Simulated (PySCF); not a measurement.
Geometry relaxation of C₅H₁₆N₂Zn (part 2 of 2)

C₅H₁₆N₂Zn (ZnMe2(tn)); PBE0-D3(BJ)/def2-SVP geometry optimisation, gas phase (PySCF 2.14.0). It belongs to a series of runs on one base structure; here: chelate: tmeda to tn.

Geometry of the input (Å):
```
Zn 1.4755  -0.0777  0.6353
C  0.7422  -0.0432  2.5665
H  -0.3835  0.0639  2.6096
H  1.2714  0.7806  3.1705
H  0.9983  -0.9741  3.0600
C  2.9150  0.0389  -0.7818
H  2.5709  -0.0657  -1.7897
H  3.6859  -0.7728  -0.6691
H  3.5086  0.9572  -0.6918
N  -0.0844  1.5246  -0.3735
C  -1.5378  1.2794  -0.2754
C  -1.9085  0.0033  -0.9917
C  -1.5928  -1.2496  -0.3204
N  -0.1255  -1.5237  -0.3883
H  0.1326  2.3858  0.0397
H  0.1887  1.6546  -1.3579
H  -1.7544  1.2471  0.7523
H  -2.1200  2.1383  -0.7139
H  -3.0206  -0.0239  -1.0916
H  -1.5851  0.0177  -2.0079
H  -2.1471  -2.1135  -0.7325
H  -1.7190  -1.2532  0.7436
H  0.1991  -1.5898  -1.4532
H  0.1326  -2.4048  0.0213
```

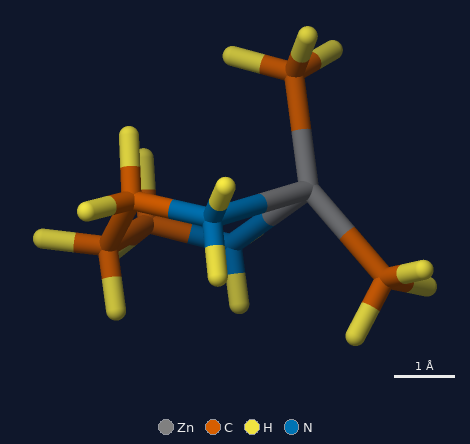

Fig. 1: The geometry at step 7 of the log (stick view, seen at a tilt).

Trajectory as extended XYZ, continued:
```
24
Properties=species:S:1:pos:R:3:forces:R:3 step=4 energy=-56817.01641
Zn    1.3158   -0.0381    0.5556    0.0242   0.0154  -0.0102
C     0.7229   -0.0250    2.4694    0.0158  -0.0037   0.0169
H    -0.3668    0.1205    2.5998    0.0045  -0.0018   0.0107
H     1.2112    0.7836    3.0448   -0.0241  -0.0293  -0.0109
H     0.9712   -0.9620    3.0001   -0.0009  -0.0003   0.0085
C     2.8397    0.0416   -0.7480    0.0284  -0.0399   0.0227
H     2.5086   -0.0068   -1.8043   -0.0090  -0.0072  -0.0050
H     3.5747   -0.7734   -0.6200    0.0002   0.0079  -0.0098
H     3.4162    0.9802   -0.6537    0.0097  -0.0004  -0.0014
N    -0.0209    1.5122   -0.3689   -0.0391   0.0099  -0.0333
C    -1.4543    1.2810   -0.2738   -0.0643  -0.0182   0.0110
C    -1.8877   -0.0107   -0.9556    0.0551   0.0008  -0.0127
C    -1.4622   -1.3097   -0.2810   -0.0687   0.0187  -0.0104
N    -0.0351   -1.5698   -0.4052    0.0558   0.0449  -0.1535
H     0.2350    2.3752    0.1080    0.0160   0.0012   0.0053
H     0.2746    1.6190   -1.3389    0.0047   0.0061  -0.0054
H    -1.7119    1.2248    0.7964    0.0039   0.0103  -0.0065
H    -2.0447    2.1156   -0.6997    0.0123  -0.0034  -0.0029
H    -2.9874   -0.0070   -1.0173   -0.0020   0.0000   0.0226
H    -1.5359   -0.0084   -2.0056   -0.0202  -0.0064   0.0051
H    -2.0735   -2.1331   -0.6975   -0.0006  -0.0043  -0.0052
H    -1.6981   -1.2506    0.7939    0.0008  -0.0119   0.0060
H     0.2420   -1.6405   -1.3877   -0.0297  -0.0049   0.1457
H     0.2029   -2.4615    0.0264    0.0272   0.0165   0.0127
24
Properties=species:S:1:pos:R:3:forces:R:3 step=5 energy=-56817.01837
Zn    1.3274   -0.0381    0.5608   -0.0397   0.0553  -0.0223
C     0.7276   -0.0284    2.4748    0.0134  -0.0183  -0.0196
H    -0.3626    0.1149    2.6022    0.0006   0.0002   0.0033
H     1.2121    0.7789    3.0533   -0.0079  -0.0040   0.0038
H     0.9753   -0.9656    3.0055    0.0025  -0.0034   0.0018
C     2.8501    0.0367   -0.7449    0.0155  -0.0299   0.0214
H     2.5147   -0.0125   -1.7999   -0.0061   0.0016   0.0000
H     3.5836   -0.7800   -0.6198   -0.0033   0.0033   0.0011
H     3.4299    0.9735   -0.6526    0.0043  -0.0024  -0.0063
N    -0.0345    1.5055   -0.3788    0.0131   0.0333   0.0058
C    -1.4693    1.2815   -0.2799    0.0183  -0.0053  -0.0019
C    -1.9021   -0.0096   -0.9607   -0.0322  -0.0110   0.0195
C    -1.4685   -1.3036   -0.2844    0.0531  -0.0101   0.0115
N    -0.0362   -1.5441   -0.4087    0.0010  -0.0177   0.0090
H     0.2306    2.3647    0.1000   -0.0068   0.0157  -0.0059
H     0.2601    1.6122   -1.3491    0.0004   0.0027  -0.0015
H    -1.7221    1.2274    0.7913   -0.0131   0.0000  -0.0021
H    -2.0585    2.1176   -0.7048    0.0175  -0.0039  -0.0031
H    -3.0024   -0.0097   -1.0169    0.0022  -0.0010   0.0159
H    -1.5557   -0.0079   -2.0121   -0.0101  -0.0027   0.0013
H    -2.0697   -2.1363   -0.6979    0.0087   0.0098  -0.0081
H    -1.6995   -1.2470    0.7919   -0.0241   0.0012  -0.0070
H     0.2417   -1.6189   -1.3866    0.0098  -0.0044  -0.0231
H     0.2210   -2.4265    0.0308   -0.0170  -0.0088   0.0063
24
Properties=species:S:1:pos:R:3:forces:R:3 step=6 energy=-56817.01957
Zn    1.3254   -0.0321    0.5577   -0.0267   0.0436  -0.0209
C     0.7268   -0.0282    2.4717   -0.0095  -0.0188  -0.0121
H    -0.3635    0.1131    2.6014   -0.0006  -0.0023  -0.0006
H     1.2085    0.7781    3.0531    0.0043   0.0071   0.0059
H     0.9757   -0.9659    3.0011    0.0051  -0.0037  -0.0070
C     2.8525    0.0359   -0.7434   -0.0042  -0.0106   0.0007
H     2.5171   -0.0122   -1.7987   -0.0003  -0.0005   0.0040
H     3.5826   -0.7834   -0.6178   -0.0015  -0.0047   0.0062
H     3.4356    0.9707   -0.6523    0.0036  -0.0036  -0.0024
N    -0.0367    1.5201   -0.3821    0.0300  -0.0294   0.0160
C    -1.4692    1.2837   -0.2799    0.0020  -0.0028  -0.0051
C    -1.8999   -0.0116   -0.9558    0.0092  -0.0048   0.0113
C    -1.4639   -1.3069   -0.2823    0.0085   0.0030   0.0002
N    -0.0332   -1.5528   -0.4086    0.0026   0.0271   0.0555
H     0.2216    2.3830    0.0939   -0.0040   0.0022  -0.0015
H     0.2562    1.6264   -1.3530   -0.0051  -0.0001  -0.0022
H    -1.7212    1.2321    0.7917   -0.0031  -0.0008  -0.0003
H    -2.0633    2.1149   -0.7067    0.0001  -0.0021  -0.0041
H    -3.0002   -0.0137   -1.0057   -0.0047   0.0002   0.0085
H    -1.5587   -0.0106   -2.0089   -0.0121   0.0007  -0.0017
H    -2.0677   -2.1367   -0.6978    0.0034   0.0043  -0.0058
H    -1.6973   -1.2513    0.7934   -0.0019  -0.0052  -0.0020
H     0.2446   -1.6300   -1.3856    0.0092  -0.0039  -0.0517
H     0.2198   -2.4357    0.0326   -0.0043   0.0051   0.0094
24
Properties=species:S:1:pos:R:3:forces:R:3 step=7 energy=-56817.01982
Zn    1.3131   -0.0182    0.5450    0.0486   0.0103   0.0472
C     0.7191   -0.0263    2.4600   -0.0126   0.0045   0.0344
H    -0.3714    0.1096    2.5963    0.0010  -0.0045  -0.0050
H     1.1981    0.7783    3.0467    0.0032   0.0009   0.0018
H     0.9735   -0.9657    2.9843    0.0062  -0.0052  -0.0104
C     2.8501    0.0359   -0.7445   -0.0025   0.0108  -0.0106
H     2.5185   -0.0109   -1.8010    0.0064  -0.0038  -0.0074
H     3.5723   -0.7895   -0.6143   -0.0013  -0.0084   0.0070
H     3.4410    0.9658   -0.6537    0.0058  -0.0046  -0.0017
N    -0.0336    1.5212   -0.3816   -0.0069  -0.0144  -0.0239
C    -1.4655    1.2822   -0.2759   -0.0383   0.0030  -0.0065
C    -1.8989   -0.0157   -0.9452    0.0450   0.0026   0.0011
C    -1.4536   -1.3091   -0.2747   -0.0633   0.0166  -0.0110
N    -0.0227   -1.5461   -0.4009   -0.0036  -0.0093  -0.0276
H     0.2225    2.3869    0.0899    0.0026   0.0100   0.0031
H     0.2575    1.6238   -1.3536   -0.0092   0.0078  -0.0053
H    -1.7169    1.2355    0.7957    0.0073   0.0000   0.0092
H    -2.0610    2.1105   -0.7060    0.0017   0.0031  -0.0026
H    -2.9996   -0.0209   -0.9850   -0.0051   0.0038   0.0042
H    -1.5659   -0.0156   -2.0006   -0.0157   0.0024  -0.0146
H    -2.0542   -2.1395   -0.6935    0.0126  -0.0086  -0.0025
H    -1.6911   -1.2570    0.8000    0.0178  -0.0097   0.0105
H     0.2566   -1.6252   -1.3788   -0.0140  -0.0124   0.0065
H     0.2343   -2.4254    0.0450    0.0142   0.0050   0.0041
24
Properties=species:S:1:pos:R:3:forces:R:3 step=8 energy=-56817.02106
Zn    1.3181   -0.0147    0.5506    0.0206   0.0095   0.0010
C     0.7215   -0.0255    2.4649   -0.0146   0.0034   0.0167
H    -0.3695    0.1077    2.5990    0.0020  -0.0028  -0.0019
H     1.1986    0.7787    3.0538    0.0006  -0.0020  -0.0022
H     0.9771   -0.9660    2.9863    0.0057  -0.0028  -0.0103
C     2.8534    0.0361   -0.7416   -0.0028   0.0047  -0.0079
H     2.5206   -0.0117   -1.7977    0.0039  -0.0011  -0.0001
H     3.5731   -0.7917   -0.6110   -0.0026  -0.0060   0.0079
H     3.4478    0.9639   -0.6526    0.0045  -0.0030  -0.0016
N    -0.0373    1.5222   -0.3889    0.0011  -0.0145   0.0060
C    -1.4691    1.2820   -0.2795   -0.0152   0.0064  -0.0052
C    -1.9027   -0.0162   -0.9475    0.0159  -0.0003   0.0048
C    -1.4553   -1.3089   -0.2775   -0.0229   0.0021  -0.0038
N    -0.0239   -1.5445   -0.4062    0.0082   0.0061  -0.0166
H     0.2186    2.3883    0.0824   -0.0004   0.0068  -0.0040
H     0.2500    1.6264   -1.3618   -0.0008  -0.0004  -0.0029
H    -1.7171    1.2353    0.7931    0.0037  -0.0006   0.0046
H    -2.0659    2.1101   -0.7083   -0.0014   0.0007  -0.0007
H    -3.0037   -0.0218   -0.9832   -0.0024   0.0012   0.0027
H    -1.5747   -0.0159   -2.0046   -0.0088   0.0004  -0.0072
H    -2.0545   -2.1413   -0.6942    0.0027  -0.0018  -0.0024
H    -1.6886   -1.2572    0.7984    0.0054  -0.0043   0.0040
H     0.2522   -1.6279   -1.3849   -0.0070  -0.0031   0.0195
H     0.2362   -2.4212    0.0429    0.0046   0.0015  -0.0005
24
Properties=species:S:1:pos:R:3:forces:R:3 step=9 energy=-56817.02169
Zn    1.3226   -0.0046    0.5490   -0.0070   0.0001   0.0048
C     0.7216   -0.0234    2.4627   -0.0046   0.0030   0.0061
H    -0.3702    0.1030    2.5963    0.0020  -0.0009  -0.0031
H     1.1945    0.7792    3.0570   -0.0006  -0.0008  -0.0013
H     0.9819   -0.9661    2.9781    0.0040  -0.0017  -0.0071
C     2.8605    0.0363   -0.7400   -0.0089   0.0041  -0.0117
H     2.5289   -0.0124   -1.7965    0.0064   0.0012   0.0012
H     3.5725   -0.7976   -0.6052   -0.0050  -0.0039   0.0081
H     3.4630    0.9589   -0.6527    0.0013  -0.0020  -0.0008
N    -0.0435    1.5240   -0.3941    0.0073  -0.0051   0.0060
C    -1.4750    1.2821   -0.2799    0.0073   0.0017  -0.0043
C    -1.9091   -0.0182   -0.9432   -0.0094   0.0008   0.0065
C    -1.4559   -1.3098   -0.2754    0.0143  -0.0040   0.0035
N    -0.0233   -1.5394   -0.4061    0.0063   0.0109   0.0046
H     0.2107    2.3939    0.0715    0.0001   0.0019  -0.0058
H     0.2405    1.6248   -1.3683   -0.0019  -0.0017  -0.0025
H    -1.7191    1.2389    0.7938   -0.0008  -0.0047   0.0015
H    -2.0738    2.1081   -0.7100   -0.0014   0.0000   0.0026
H    -3.0105   -0.0258   -0.9708   -0.0003  -0.0006   0.0000
H    -1.5901   -0.0182   -2.0031   -0.0011  -0.0003  -0.0018
H    -2.0516   -2.1445   -0.6926   -0.0023   0.0017  -0.0001
H    -1.6863   -1.2614    0.8012   -0.0042   0.0025  -0.0006
H     0.2512   -1.6264   -1.3843   -0.0007  -0.0021  -0.0052
H     0.2423   -2.4127    0.0466   -0.0009   0.0000  -0.0008
24
Properties=species:S:1:pos:R:3:forces:R:3 step=10 energy=-56817.02201
Zn    1.3212    0.0066    0.5477    0.0021  -0.0074  -0.0105
C     0.7198   -0.0209    2.4612   -0.0041   0.0059   0.0006
H    -0.3726    0.0974    2.5960    0.0014  -0.0003   0.0000
H     1.1883    0.7805    3.0604   -0.0013  -0.0008  -0.0020
H     0.9869   -0.9658    2.9692    0.0015  -0.0005  -0.0032
C     2.8622    0.0365   -0.7379   -0.0027   0.0052  -0.0059
H     2.5340   -0.0127   -1.7954    0.0032   0.0011   0.0012
H     3.5647   -0.8046   -0.5975   -0.0025  -0.0024   0.0046
H     3.4743    0.9527   -0.6517    0.0011  -0.0007   0.0004
N    -0.0460    1.5259   -0.4031   -0.0076   0.0033   0.0114
C    -1.4769    1.2815   -0.2806    0.0078   0.0055  -0.0045
C    -1.9133   -0.0207   -0.9384   -0.0114   0.0032  -0.0014
C    -1.4516   -1.3102   -0.2730    0.0131  -0.0091   0.0018
N    -0.0183   -1.5332   -0.4078   -0.0074   0.0029   0.0124
H     0.2074    2.3994    0.0564    0.0002   0.0020  -0.0062
H     0.2318    1.6236   -1.3795    0.0035  -0.0078  -0.0003
H    -1.7154    1.2405    0.7944    0.0019  -0.0029   0.0010
H    -2.0789    2.1055   -0.7100   -0.0022   0.0006   0.0050
H    -3.0149   -0.0309   -0.9555    0.0010  -0.0003  -0.0010
H    -1.6049   -0.0211   -2.0014    0.0037  -0.0006   0.0012
H    -2.0447   -2.1473   -0.6894   -0.0029   0.0003   0.0026
H    -1.6796   -1.2636    0.8042   -0.0007   0.0020  -0.0001
H     0.2528   -1.6256   -1.3865    0.0037   0.0043  -0.0031
H     0.2530   -2.4022    0.0497   -0.0015  -0.0033  -0.0039
```

Summary:

```tsv
quantity	value
outcome	converged
total energy	−2087.987064 hartree
dipole moment	5.96 D
point group	C1
hardware	2 CPU threads, shared host
wall time	2.6 min (CPU time 6.5 min)
peak memory	1.3 GiB
```

Hardware: 2 threads of Intel Xeon 6975P-C. The machine was shared with other jobs.
